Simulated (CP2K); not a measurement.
# CrO3 (chromic anhydride): PBE/DZVP-MOLOPT-SR-GTH (core potential)

What is the vertical ionisation energy of CrO3 (chromic anhydride) at PBE/DZVP-MOLOPT-SR-GTH (core potential)? 

The results are computed with CP2K 2026.2.

7 further runs of the same task are left out: 6 that didn't finish, 1 set aside as unsound or not needed.

## 1. Starting point

The species is CrO3 (4 atoms), meant as a singlet with charge 0. SMILES: `[O]=[Cr](=[O])=[O]`. Geometry: relaxed at PBE0-D4/def2-TZVP.

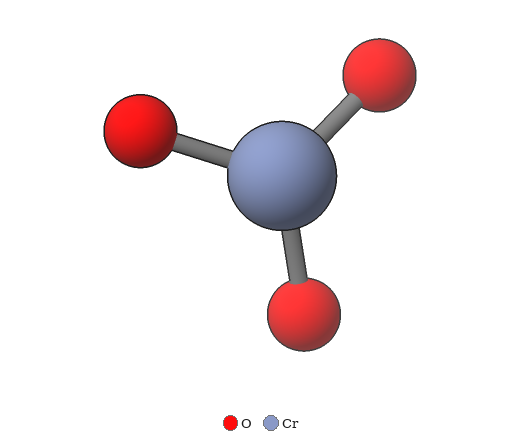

The structure, seen from a chosen angle (oxygen red, chromium light blue).

## 2. A single-point energy at PBE/DZVP-MOLOPT-SR-GTH (core potential)

File qs.inp:

```
&GLOBAL
  PROJECT qs
  RUN_TYPE ENERGY
  PRINT_LEVEL MEDIUM
&END GLOBAL

&FORCE_EVAL
  METHOD QS
  &DFT
    BASIS_SET_FILE_NAME BASIS_MOLOPT
    POTENTIAL_FILE_NAME GTH_POTENTIALS
    &QS
      METHOD GPW
      EPS_DEFAULT 1.0E-10
    &END QS
    &MGRID
      CUTOFF 400
      REL_CUTOFF 50
      NGRIDS 4
    &END MGRID
    &POISSON
      PERIODIC NONE
      POISSON_SOLVER MULTIPOLE
    &END POISSON
    # self-consistent field
    &SCF
      SCF_GUESS ATOMIC
      EPS_SCF 1.0E-06
      MAX_SCF 50
      &OT
        MINIMIZER DIIS
        PRECONDITIONER FULL_ALL
      &END OT
      &OUTER_SCF
        EPS_SCF 1.0E-06
        MAX_SCF 8
      &END OUTER_SCF
    &END SCF
    &XC
      &XC_FUNCTIONAL PBE
      &END XC_FUNCTIONAL
    &END XC
    # extra output
    &PRINT
      &MOMENTS
        PERIODIC F
        REFERENCE COM
        MAX_MOMENT 1
      &END MOMENTS
      &MO_CUBES
        NLUMO 5
        NHOMO -1
        WRITE_CUBE F
      &END MO_CUBES
      &HIRSHFELD OFF
      &END HIRSHFELD
    &END PRINT
  &END DFT
  # structure
  &SUBSYS
    &CELL
      ABC 9.6 8.5 9
      PERIODIC NONE
    &END CELL
    &COORD
      SCALED T
      O    0.36600677   0.41027941   0.60920056
      Cr   0.49094740   0.50193353   0.53924278
      O    0.63399323   0.41431000   0.54354167
      O    0.45794635   0.58972059   0.39079944
    &END COORD
    &KIND O
      BASIS_SET DZVP-MOLOPT-SR-GTH-q6
      POTENTIAL GTH-PBE-q6
    &END KIND
    &KIND Cr
      BASIS_SET DZVP-MOLOPT-SR-GTH-q14
      POTENTIAL GTH-PBE-q14
    &END KIND
  &END SUBSYS
&END FORCE_EVAL
```

The run is started by

```bash
$ OMP_NUM_THREADS=1 cp2k.psmp -i qs.inp > qs.out 2>&1
```

What it wrote, shortened:

```text
CP2K| version string:                                       CP2K version 2026.2
[...]
 GLOBAL| Method name                                                        CP2K
[...]
 GLOBAL| Run type                                                         ENERGY
[...]
 DFT| Spin restricted Kohn-Sham (RKS) calculation                            RKS
 DFT| Multiplicity                                                             1
[...]
 DFT| Charge                                                                   0
[...]
 FUNCTIONAL| PBE:
 QS| Method:                                                                 GPW
[...]
 QS| Density cutoff [a.u.]:                                                200.0
[...]
 QS| Relative density cutoff [a.u.]:                                        25.0
[...]
                             - Atoms:                                          4
[...]
                             - Spherical basis functions:                     65
[...]
 Number of electrons:                                                         32
[...]
     1 OT DIIS     0.15E+00    0.7     0.26450084      -130.0105479313 -1.30E+02
[...]
     9 OT DIIS     0.15E+00    0.8     0.00000054      -134.8716127145 -1.89E-10
  *** SCF run converged in     9 steps ***
[...]
  Overlap energy of the core charge distribution:               0.00000000236395
  Self energy of the core charge distribution:               -274.01261904153750
  Core Hamiltonian energy:                                     75.43322400269170
  Hartree energy:                                              84.06102610884585
  Exchange-correlation energy:                                -20.35324378681828
  Total energy:                                              -134.87161271445427
[...]
                     Mulliken Population Analysis
 #  Atom  Element  Kind  Atomic population                           Net charge
       1     O        1          6.198720                             -0.198720
       2     Cr       2         13.404713                              0.595287
       3     O        1          6.197973                             -0.197973
       4     O        1          6.198594                             -0.198594
 # Total charge                             32.000000                 -0.000000
[...]
  Dipole moment [Debye]
    X=  0.3843405E+00 Y=  0.2088915E+01 Z=  0.1781781E+01  Total=      2.7723686
[...]
 HOMO - LUMO gap [eV] :    1.523230
 ENERGY| Total FORCE_EVAL ( QS ) energy [hartree]           -134.871612714454272
[...]
```

Run time: 46 s. Hardware: 1 thread of Arm Neoverse V2, shared host; peak memory 0.66 GiB.

## 3. The doublet cation at the same level

File job.inp:

```
&FORCE_EVAL
 METHOD QUICKSTEP
 &DFT
  BASIS_SET_FILE_NAME BASIS_MOLOPT
  POTENTIAL_FILE_NAME GTH_POTENTIALS
  CHARGE 1
  MULTIPLICITY 2
  UNRESTRICTED_KOHN_SHAM T
  &QS
   METHOD GPW
   EPS_DEFAULT 1.0E-10
  &END QS
  # real-space grids
  &MGRID
   CUTOFF 400
   REL_CUTOFF 50
   NGRIDS 4
  &END MGRID
  # isolated system
  &POISSON
   PERIODIC NONE
   POISSON_SOLVER MULTIPOLE
  &END POISSON
  &SCF
   SCF_GUESS ATOMIC
   EPS_SCF 1.0E-06
   MAX_SCF 30
   &OT ON
    MINIMIZER DIIS
    PRECONDITIONER FULL_SINGLE_INVERSE
   &END OT
   &OUTER_SCF
    EPS_SCF 1.0E-06
    MAX_SCF 8
   &END OUTER_SCF
  &END SCF
  &XC
   &XC_FUNCTIONAL PBE
   &END XC_FUNCTIONAL
  &END XC
  # extra output
  &PRINT
   &MOMENTS
    PERIODIC F
    REFERENCE COM
    MAX_MOMENT 1
   &END MOMENTS
   &MO_CUBES
    NLUMO 5
    NHOMO -1
    WRITE_CUBE F
   &END MO_CUBES
   &HIRSHFELD OFF
   &END HIRSHFELD
  &END PRINT
 &END DFT
 # atoms, cell and kinds
 &SUBSYS
  # vacuum box
  &CELL
   ABC [angstrom] 9.6 8.5 9
   PERIODIC NONE
  &END CELL
  &COORD
   SCALED T
   O    0.36600677   0.41027941   0.60920056
   Cr   0.49094740   0.50193353   0.53924278
   O    0.63399323   0.41431000   0.54354167
   O    0.45794635   0.58972059   0.39079944
  &END COORD
  &KIND O
   BASIS_SET DZVP-MOLOPT-SR-GTH-q6
   POTENTIAL GTH-PBE-q6
  &END KIND
  &KIND Cr
   BASIS_SET DZVP-MOLOPT-SR-GTH-q14
   POTENTIAL GTH-PBE-q14
  &END KIND
 &END SUBSYS
&END FORCE_EVAL

&GLOBAL
 PROJECT job
 RUN_TYPE ENERGY
 PRINT_LEVEL MEDIUM
&END GLOBAL
```

The run is started by

```bash
$ OMP_NUM_THREADS=1 cp2k.psmp -i job.inp -o job.out
```

What it wrote, shortened:

```text
CP2K| version string:                                       CP2K version 2026.2
[...]
 GLOBAL| Method name                                                        CP2K
[...]
 GLOBAL| Run type                                                         ENERGY
[...]
 DFT| Spin unrestricted (spin-polarized) Kohn-Sham calculation               UKS
 DFT| Multiplicity                                                             2
[...]
 DFT| Charge                                                                   1
[...]
 FUNCTIONAL| PBE:
 QS| Method:                                                                 GPW
[...]
 QS| Density cutoff [a.u.]:                                                200.0
[...]
 QS| Relative density cutoff [a.u.]:                                        25.0
[...]
                             - Atoms:                                          4
[...]
                             - Spherical basis functions:                     65
[...]
 Number of electrons:                                                         16
[...]
     1 OT DIIS     0.80E-01    1.2     0.13589865      -129.4595860997 -1.29E+02
[...]
    10 OT DIIS     0.80E-01    1.3     0.00000058      -134.4535383243 -5.71E-10
  *** SCF run converged in    10 steps ***
[...]
  Overlap energy of the core charge distribution:               0.00000000236395
  Self energy of the core charge distribution:               -274.01261904153750
  Core Hamiltonian energy:                                     74.95252534552222
  Hartree energy:                                              84.55391289004392
  Exchange-correlation energy:                                -19.94735752065763
  Total energy:                                              -134.45353832426505
[...]
                     Mulliken Population Analysis
 #  Atom  Element  Kind  Atomic population (alpha,beta) Net charge  Spin moment
       1     O        1         3.183582     2.757936     0.058482     0.425646
       2     Cr       2         6.447795     6.728521     0.823685    -0.280726
       3     O        1         3.183539     2.757405     0.059056     0.426133
       4     O        1         3.185085     2.756138     0.058777     0.428947
 # Total charge and spin       16.000000    15.000000     1.000000     1.000000
[...]
 HOMO - LUMO gap [eV] :    0.914049
 ENERGY| Total FORCE_EVAL ( QS ) energy [hartree]           -134.453538324265054
[...]
```

Wall time 2.2 min (1 thread of Arm Neoverse V2, shared host); peak memory 0.84 GiB.

## 4. Results

Level: PBE/DZVP-MOLOPT-SR-GTH (core potential).

| quantity | value |
| --- | --- |
| singlet CrO3: total energy | -134.87161 Eh |
| singlet CrO3: dipole moment | 2.77 D |
| singlet CrO3: HOMO energy | -7.57 eV |
| singlet CrO3: LUMO energy | -6.05 eV |
| singlet CrO3: HOMO–LUMO gap | 1.52 eV |
| doublet cation: total energy | -134.45354 Eh |
| doublet cation: HOMO energy (highest over α and β) | -16.07 eV |
| doublet cation: LUMO energy (lowest over α and β) | -15.16 eV |
| doublet cation: ⟨S²⟩ | 0.778 |
| vertical ionisation energy (to the doublet cation) | 11.376 eV |

What this shows: Removing an electron at fixed nuclei costs 11.38 eV (262 kcal/mol). −ε(HOMO) before ionisation, 7.57 eV, is 3.80 eV below this ionisation energy.
